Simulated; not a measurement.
Input of the run:

```
crystal:
  lattice:
    - [2.8787033532, 0.0, 0.0]
    - [-1.4393516766, 2.4930302339, 0.0]
    - [0.0, 0.0, 8.4727789943]
  atoms:
    - { symbol: Ti, position: [0.3333333333, 0.6666666667, 0.5] }
    - { symbol: W, position: [0.3333333333, 0.6666666667, 0.1695214892] }
    - { symbol: W, position: [0.3333333333, 0.6666666667, 0.8304785108] }
    - { symbol: "N", position: [0.0, 0.0, 0.0] }
    - { symbol: "N", position: [0.0, 0.0, 0.3294614134] }
    - { symbol: "N", position: [0.0, 0.0, 0.6705385866] }
basis:
  ecutwfc: 420
kpoints:
  mp_grid: { grid: [18, 18, 6] }
  band_path:
    path:
      - [[0.0, 0.0, 0.0], [0.5, 0.0, 0.0], [0.33333333, 0.33333333, 0.0], [0.0, 0.0, 0.0], [0.0, 0.0, 0.5], [0.5, 0.0, 0.5], [0.33333333, 0.33333333, 0.5], [0.0, 0.0, 0.5]]
      - [[0.5, 0.0, 0.5], [0.5, 0.0, 0.0]]
      - [[0.33333333, 0.33333333, 0.5], [0.33333333, 0.33333333, 0.0]]
    npoints: 14
hamiltonian:
  xc: pbe
scf:
  occupations: { method: gaussian, width: 0.1 }
  n_extra_bands: 15
output:
  forces: true
  stress: true
  eigenvalues: true
  populations: true
  dos: { projected: true, de: 0.02, nscf_kmesh: { grid: [22, 22, 8] } }
  bader: true
  write_density: true
  write_potential: true
  elf: true
  volumetric_format: npy
```

Command:
```bash
dft run input.yaml --threads 1 --pin off --max-ram 2560MiB --backend cpu --events-out ev --progress --plain --runs-dir out
```

What does the calculation give for the electronic structure? The path is Γ–M–K–Γ–A–L–H–A|L–M|H–K.

A metal: 3 bands cross the Fermi level along this path. At K the nearest levels lie 0.06 eV below and 0.07 eV above the Fermi level. The density of states at the Fermi level isn't well fixed here: it changes fast, and within 0.3 eV it runs from 0.95 to 3.2 per eV and cell. Over the range shown, the centre of the Ti 3d weight lies 1.0 eV above the Fermi level, and about 25 % of the shell is filled.

The structure is an invented one, so it need not be a known or stable phase. The electron count is odd and the run has no spin polarisation, so a magnetic state may lie lower. Spin-orbit coupling is left out, which matters for W.

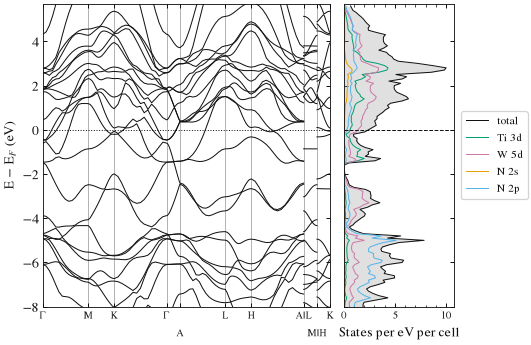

Band structure and density of states. Energies are counted from the Fermi level. The partial curves are projected on Löwdin-orthogonalised atomic shells.

Timing: the PBE single point behind this (6 atoms in its input) took 2.4 min of wall time on one thread of Arm Neoverse V2, with a peak memory of 0.67 GiB. The host was shared, and the program was a development build.
